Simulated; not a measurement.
A series of calculations on CH9NSi

**1. Relaxation**

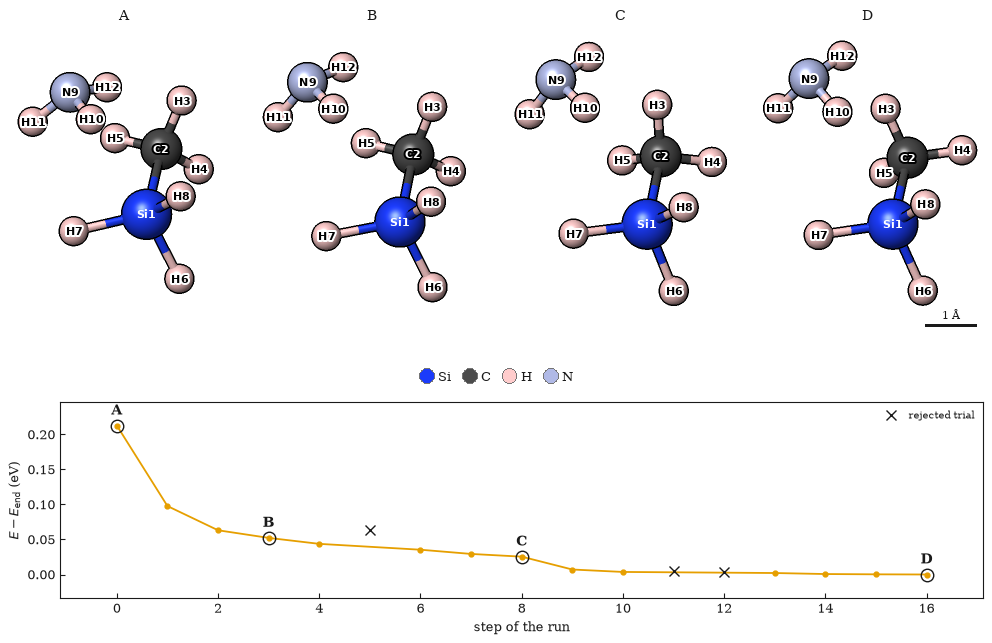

Frames of a relaxation of CH9NSi, marked on the history of the run. A ball-and-stick model, seen from a free direction.

The run was meant to prepare an end point of a later path (reaction) calculation, from a guessed geometry; whether the relaxed structure still is that end point isn't judged here.

All numbers below come from RKS PBE-D4/6-31G* in the program.

The input:
```yaml
crystal:
  periodic: [false, false, false]
  atoms:
    - { symbol: Si, position_ang: [0.117905, -0.011038, 0.208417] }
    - { symbol: C, position_ang: [0.244621, -0.081905, 2.085043] }
    - { symbol: H, position_ang: [-0.461164, -0.77839, 2.564835] }
    - { symbol: H, position_ang: [1.257867, -0.422054, 2.351584] }
    - { symbol: H, position_ang: [0.103845, 0.909574, 2.543461] }
    - { symbol: H, position_ang: [1.514713, -0.16935, -0.332869] }
    - { symbol: H, position_ang: [-0.395428, 1.285821, -0.339098] }
    - { symbol: H, position_ang: [-0.676398, -1.155405, -0.352438] }
    - { symbol: "N", position_ang: [-2.740362, 0.489838, 1.094904] }
    - { symbol: H, position_ang: [-2.72331, -0.043383, 0.220941] }
    - { symbol: H, position_ang: [-2.391895, 1.430153, 0.882023] }
    - { symbol: H, position_ang: [-2.044293, 0.059639, 1.737098] }
basis:
  gaussian: { orbitals: "6-31G*" }
hamiltonian:
  xc: pbe
  dispersion: d4
relax:
  f_tol: 0.03
  max_steps: 50
```

Command:
```bash
dft run input.yaml --threads 1 --pin off --max-ram 2048MiB --backend cpu --events-out ev --progress --plain --runs-dir out
```

**Describe the path.**

After 13 accepted moves (16 points after the start) the energy has fallen by 0.213 eV. The largest force component goes from 0.65 to 0.019 eV/Å. The line search rejected the trial steps at points 5, 11, 12 of the run, counted from 0. The forces were under the threshold at step 9 (counted from 0), but the run went on from there. H5 moves most after the best rigid fit: 1.01 Å. Largest moves by element: H 1.01 Å, N 0.48 Å, Si 0.27 Å, C 0.24 Å. Near-neighbour distances that change, for instance: N9–H12 1.040 → 1.027 Å, Si1–C2 1.882 → 1.892 Å. Among the angles between lasting bonds that change: Si1–C2–H3 114.5° → 110.8°, C2–Si1–H7 114.8° → 111.3°, C2–Si1–H6 107.0° → 110.4°. Among other motions, groups turn about Si1–C2 by about 50°. From step 0 to 3: H12 moves most (0.52 Å), energy −0.160 eV. From step 3 to 8: H5 moves most (0.48 Å), energy −0.027 eV. From step 8 to 16: H3 moves most (0.45 Å), energy −0.025 eV.

**2. Relaxation**

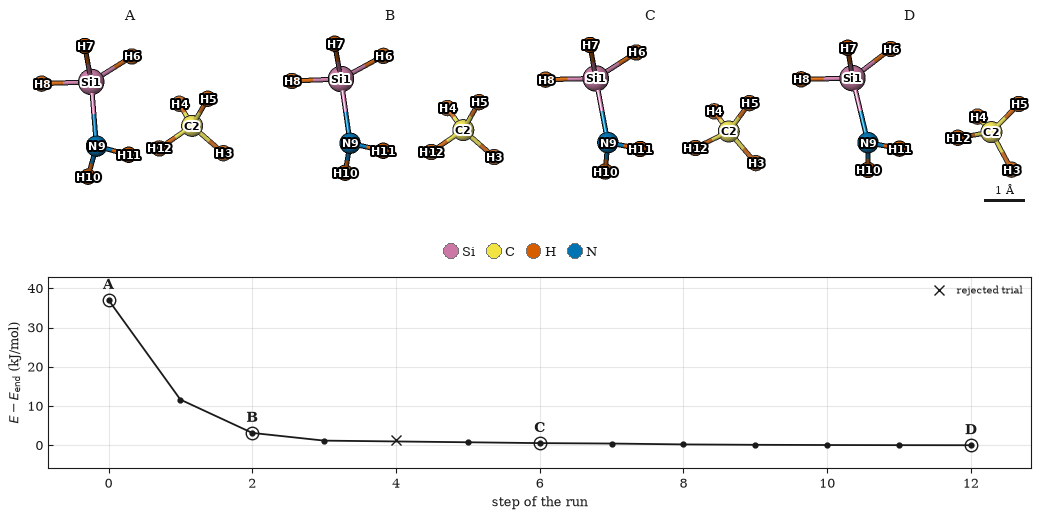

Frames of a relaxation of CH₉NSi, marked on the history of the run. The picture is a ball-and-stick view, seen at a tilt.

The run was meant to prepare an end point of a later path (reaction) calculation, from a guessed geometry; whether the relaxed structure still is that end point isn't judged here.

Theory: RKS PBE-D4/6-31G*. (no spin polarisation; force threshold 0.03 eV/Å; at most 50 steps)

> Describe the path.

After 11 accepted moves (12 points after the start) the energy has fallen by 37.0 kJ/mol. The largest force component goes from 0.94 to 0.016 eV/Å. The line search rejected the trial step at point 4 of the run, counted from 0. The forces were under the threshold at step 9 (counted from 0), but the run went on from there. H5 moves most after the best rigid fit: 0.95 Å. By element the largest moves are H 0.95 Å, C 0.56 Å, Si 0.55 Å, N 0.24 Å. Some distances before and after: Si1–N9 1.791 → 1.750 Å, Si1–H6 1.491 → 1.511 Å. Bond angles that change, for instance: H6–Si1–N9 124.8° → 117.6°, H8–Si1–N9 104.2° → 107.3°, H6–Si1–H7 104.8° → 107.1°. From step 0 to 2: C and H atoms move most (0.34 Å), energy −33.9 kJ/mol. From step 2 to 6: H5 moves most (0.31 Å), energy −2.60 kJ/mol. From step 6 to 12: H5 moves most (0.30 Å), energy −0.54 kJ/mol.

```tsv
step	E − E(0), kJ/mol	largest force component, eV/Å	note
0	0.00	0.9398	
1	-25.39	0.6010	
2	-33.87	0.3801	
3	-35.84	0.1594	
4	-35.59	0.2694	rejected
5	-36.26	0.0606	
6	-36.47	0.0999	
7	-36.58	0.1767	
8	-36.80	0.0588	
9	-36.90	0.0174	
10	-36.96	0.0629	
11	-36.99	0.0355	
12	-37.01	0.0156
```

**3. Path**

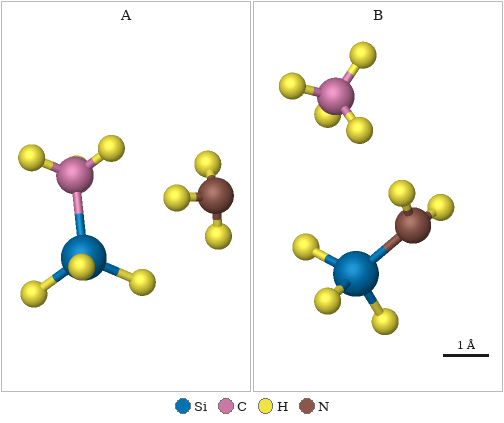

The two relaxed end points of a path for CH₉NSi, made up at the start of CH$_{6}$Si and NH$_{3}$. Style: ball-and-stick. Shown at a tilt.

These are results of RKS PBE-D4/6-31G*, not measurements.

Settings: 9 movable images; climbing image; force threshold 0.03 eV/Å; iteration limit 60.

Start:
```xyz
12

Si    0.3722    0.0389    0.1889
C     0.4857   -0.0210    2.0763
H    -0.5142    0.0711    2.5326
H     0.9304   -0.9727    2.4128
H     1.1122    0.8031    2.4576
H     1.7399   -0.0833   -0.4221
H    -0.2259    1.3337   -0.2821
H    -0.4673   -1.0873   -0.3437
N    -3.2054    0.3975    1.0252
H    -2.9103   -0.1797    0.2283
H    -2.6869    1.2792    0.9315
H    -2.8243   -0.0657    1.8586
```

End:
```xyz
12

Si   -0.7062    0.2367   -0.9153
C     0.0423   -0.1006    3.2024
H    -0.5329   -0.2500    4.1287
H     0.6424   -0.9990    2.9929
H     0.7119    0.7647    3.3208
H     0.6142    0.0670   -0.2012
H    -0.5991    1.4787   -1.7490
H    -0.8928   -0.9651   -1.7926
N    -2.1462    0.3919    0.0678
H    -2.4404   -0.4241    0.6071
H    -2.2427    1.2315    0.6412
H    -0.6444    0.0818    2.3612
```

Predict the minimum-energy path and its barrier.

The energy climbs by 1.98 eV to image 5 and then falls by 2.39 eV, so the end point sits at −0.41 eV. Image 7 lies below both ends, at −0.42 eV, which points to an intermediate minimum that so few images don't resolve. Breaking: N9–H12 (1.03 → 1.19 at the top → 2.76 Å), Si1–C2 (1.89 → 2.37 at the top → 4.20 Å). Forming: C2–H12 (3.32 → 1.56 at the top → 1.10 Å), Si1–N9 (3.69 → 1.92 at the top → 1.75 Å). The band converged in 24 iterations, with a climbing image at the top. At the top, the vibrational analysis gives one imaginary mode (1103i cm⁻¹), as a transition state must have.

Energies of the converged images:

| image | path (Å) | E (eV) |
| --- | --- | --- |
| 0 | 0.00 | 0.000 |
| 1 | 1.06 | 0.024 |
| 2 | 2.12 | 0.108 |
| 3 | 3.18 | 0.302 |
| 4 | 4.24 | 0.937 |
| 5 | 5.30 | 1.975 |
| 6 | 6.48 | -0.147 |
| 7 | 7.66 | -0.423 |
| 8 | 8.83 | -0.411 |
| 9 | 10.01 | -0.414 |
| 10 | 11.19 | -0.415 |

The geometry at the top of the path:

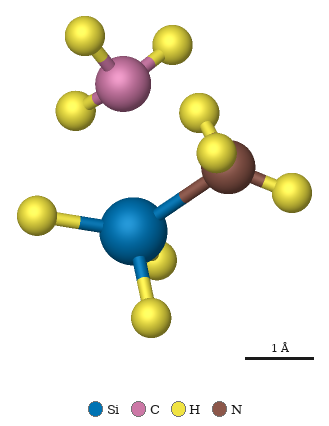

Limits of the set-up: the start holds two separate molecules, 2.4 Å apart at their closest, whose relative position is a soft coordinate.

Cost: 6.6 min on 1 thread of Intel(R) Xeon(R) CPU @ 2.60GHz (Ice Lake), with other jobs on the host, peak memory 0.12 GiB.
